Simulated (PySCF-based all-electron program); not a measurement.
```xyz
11
charge 0, multiplicity 1
Ni    0.0000    0.0000    0.0000
N     0.0000    0.0000    2.3276
H     0.4753    0.8233    2.7001
H    -0.9506    0.0000    2.7001
H     0.4753   -0.8233    2.7001
C     1.7243    0.0000   -0.4653
C    -0.8622    1.4933   -0.4653
C    -0.8622   -1.4933   -0.4653
O     2.8414    0.0000   -0.7667
O    -1.4207    2.4607   -0.7667
O    -1.4207   -2.4607   -0.7667
```

Geometry: a fixed input geometry, not necessarily a minimum.

What structure does this define?

The molecule is C3H3NNiO3. Coordination: 1 Ni tetrahedral; 1 N tetrahedral; 3 C linear.

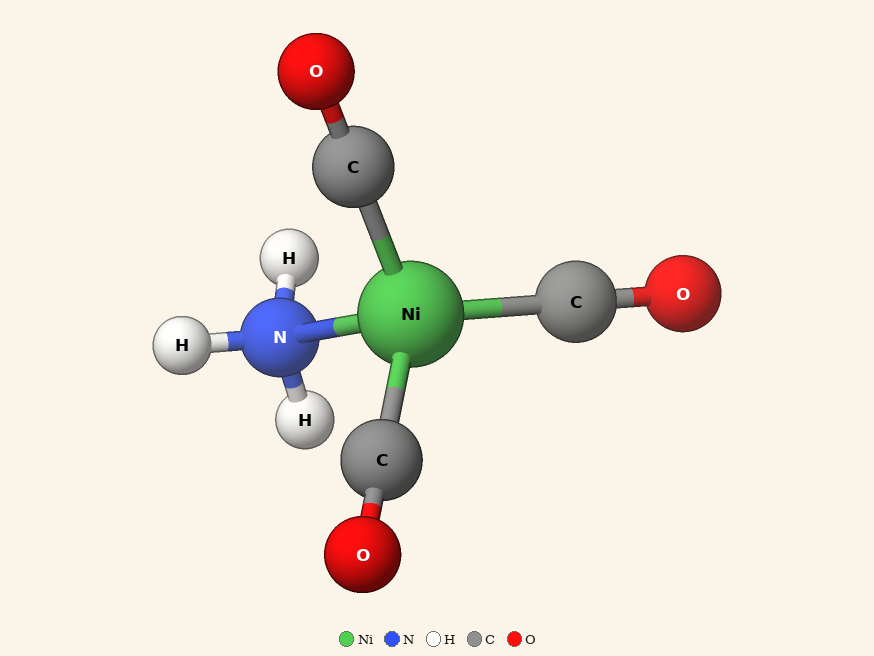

Source: calculation with PySCF-based all-electron program.
